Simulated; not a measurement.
# Calculations on BN₂H₇O

## 1. Relaxation

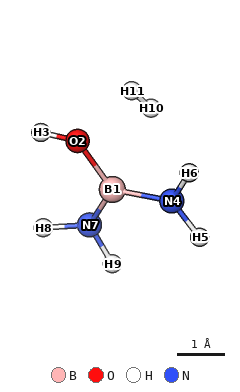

BN₂H₇O, before the relaxation. Style: ball-and-stick. Shown from a free direction.

The run was meant to prepare an end point of a later path (reaction) calculation, from a guessed geometry; whether the relaxed structure still is that end point isn't judged here.

Computed with an electronic-structure code, RKS PBE-D4/6-31G*.

The input:
```yaml
crystal:
  periodic: [false, false, false]
  atoms:
    - { symbol: B, position_ang: [-0.005754, -0.187203, 0.01594] }
    - { symbol: O, position_ang: [0.071321, -0.365802, 1.407406] }
    - { symbol: H, position_ang: [-0.815868, -0.30114, 1.806268] }
    - { symbol: "N", position_ang: [1.23307, -0.064948, -0.676726] }
    - { symbol: H, position_ang: [1.328515, -0.033132, -1.685675] }
    - { symbol: H, position_ang: [2.112937, -0.022657, -0.172567] }
    - { symbol: "N", position_ang: [-1.2714, -0.107549, -0.668588] }
    - { symbol: H, position_ang: [-2.1101, -0.512566, -0.260817] }
    - { symbol: H, position_ang: [-1.309292, -0.113249, -1.684774] }
    - { symbol: H, position_ang: [-0.05368, 2.1415, 0.606422] }
    - { symbol: H, position_ang: [0.03195, 1.847546, 1.248711] }
basis:
  gaussian: { orbitals: "6-31G*" }
hamiltonian:
  xc: pbe
  dispersion: d4
relax:
  f_tol: 0.03
  max_steps: 50
```

Launched with:
```bash
dft run input.yaml --threads 1 --pin off --max-ram 2048MiB --backend cpu --events-out ev --progress --plain --runs-dir out
```

Predict the outcome.

H10 moves most after the best rigid fit: 1.79 Å. Largest moves by element: H 1.79 Å, N 0.48 Å, O 0.48 Å, B 0.27 Å. Near-neighbour distances that change, for instance: H10–H11 0.712 → 0.754 Å, B1–N4 1.425 → 1.430 Å. The energy falls by 23.2 kJ/mol in 18 accepted moves (19 points after the start). Largest force component: 1.4 eV/Å at the start, 0.016 eV/Å at the end. The line search rejected the trial step at point 6 of the run, counted from 0.

Step by step:

| step | E − E(0), kJ/mol | largest force component, eV/Å | note |
| --- | --- | --- | --- |
| 0 | 0.00 | 1.4082 |  |
| 1 | -12.50 | 0.1800 |  |
| 2 | -16.66 | 0.1467 |  |
| 3 | -18.53 | 0.0959 |  |
| 4 | -19.57 | 0.0767 |  |
| 5 | -20.66 | 0.0683 |  |
| 6 | -17.59 | 1.4607 | rejected |
| 7 | -21.27 | 0.0723 |  |
| 8 | -21.50 | 0.3974 |  |
| 9 | -22.04 | 0.1490 |  |
| 10 | -22.41 | 0.1043 |  |
| 11 | -22.60 | 0.2688 |  |
| 12 | -22.85 | 0.1865 |  |
| 13 | -23.05 | 0.0495 |  |
| 14 | -23.09 | 0.0147 |  |
| 15 | -23.13 | 0.0364 |  |
| 16 | -23.15 | 0.0394 |  |
| 17 | -23.16 | 0.0169 |  |
| 18 | -23.18 | 0.0114 |  |
| 19 | -23.19 | 0.0159 |  |

Final geometry:

```xyz
11

B    -0.0580   -0.2897   -0.2310
O    -0.0305    0.0116    1.1373
H    -0.9324    0.0904    1.4968
N     1.2107   -0.3610   -0.8859
H     1.3039   -0.4072   -1.8959
H     2.0314    0.0241   -0.4260
N    -1.2953   -0.5033   -0.9377
H    -2.1420   -0.7749   -0.4434
H    -1.2861   -0.8784   -1.8831
H     0.1860    3.0360    2.1367
H     0.2241    2.3331    1.8678
```

After the run, drawn alike:

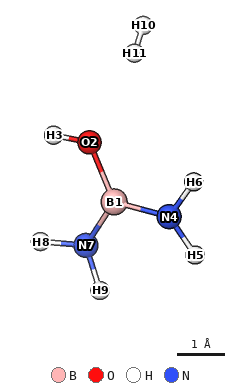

Limits of the set-up: the start holds two separate molecules, 2.2 Å apart at their closest, whose relative position is a soft coordinate.

## 2. Relaxation

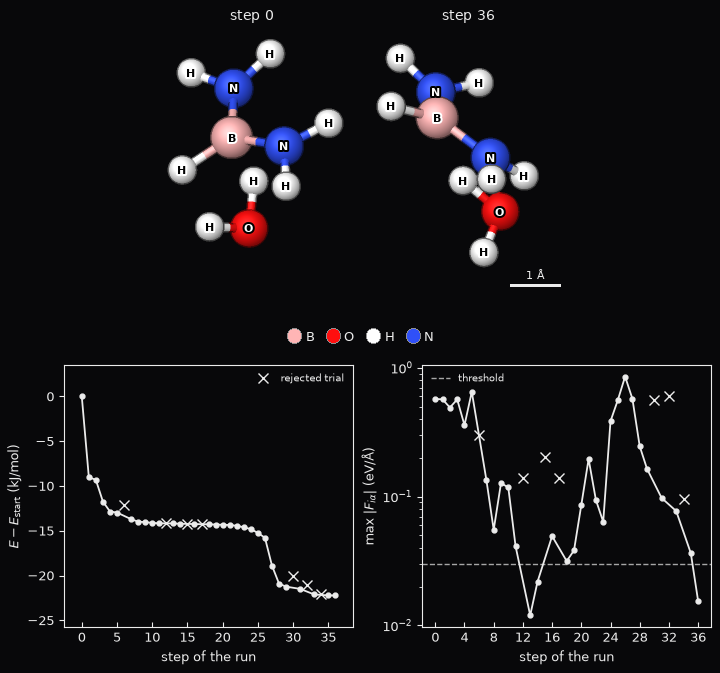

First and last geometry of a relaxation of BN$_{2}$H$_{7}$O, with the history of the run. Style: ball-and-stick. Shown from a free direction.

The run was meant to prepare an end point of a later path (reaction) calculation, from a guessed geometry; whether the relaxed structure still is that end point isn't judged here.

Level of theory: RKS PBE-D4/6-31G*. Settings: no spin polarisation; force threshold 0.03 eV/Å; at most 50 steps.

> Read the history and describe the run.

It converged. An H atom moves most after the best rigid fit: 1.61 Å. By element the largest moves are H 1.61 Å, O 0.81 Å, B 0.56 Å, N 0.34 Å. Among the contacts that change: H–O 0.991 → 0.977 Å, B–H 1.199 → 1.208 Å, B–N 1.437 → 1.445 Å, H–O 0.983 → 0.989 Å. Bond angles that change, for instance: H–N–H 112.6° → 115.0°, B–N–H 123.0° → 120.8°, H–O–H 100.2° → 102.5°. Over 29 accepted moves (36 points after the start) the energy falls by 22.2 kJ/mol. Largest force component: 0.57 eV/Å at the start, 0.015 eV/Å at the end. The line search rejected the trial steps at points 6, 12, 15, 17, 30, 32, 34 of the run, counted from 0. The forces were under the threshold at step 13 (counted from 0), but the run went on from there. Cost: 41 s on 1 thread of Intel(R) Xeon(R) 6975P-C (Granite Rapids), on a shared host, peak memory 0.14 GiB.

## 3. Path

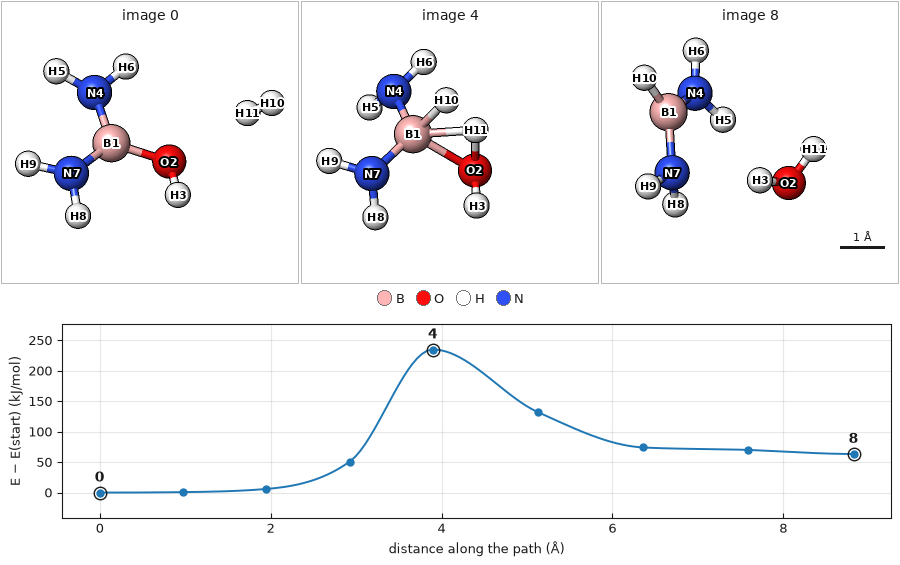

A search for the minimum-energy path of BN₂H₇O, made up at the start of BN₂H₅O and H2 by the nudged elastic band. Images are numbered from 0 (start) to 8 (end). Style: ball-and-stick. Shown at a tilt.

Computed with RKS PBE-D4/6-31G*. Set-up: 7 movable images; climbing image; force threshold 0.05 eV/Å; iteration limit 60; starting path through a guess of the saddle point.

Question: What happens along the path, and what is the barrier?

Answer: Breaking: B1–O2 (1.40 → 1.69 at the top → 3.29 Å), H10–H11 (0.75 → 1.06 at the top → 4.41 Å). Forming: B1–H10 (4.09 → 1.42 at the top → 1.21 Å), O2–H11 (2.45 → 1.24 at the top → 0.98 Å). Forward barrier 234.8 kJ/mol, backward barrier 171.5 kJ/mol, with image 4 at the top; the reaction energy is +63.3 kJ/mol. The band converged in 22 iterations. The largest component of the band force went from 23 to 0.028 eV/Å. The climbing image converged on the top of the path. Its vibrational analysis gives 2 imaginary modes over 30i cm⁻¹, so it isn't confirmed as a transition state.

Limits of the set-up: the start holds two separate molecules, 2.4 Å apart at their closest, whose relative position is a soft coordinate.
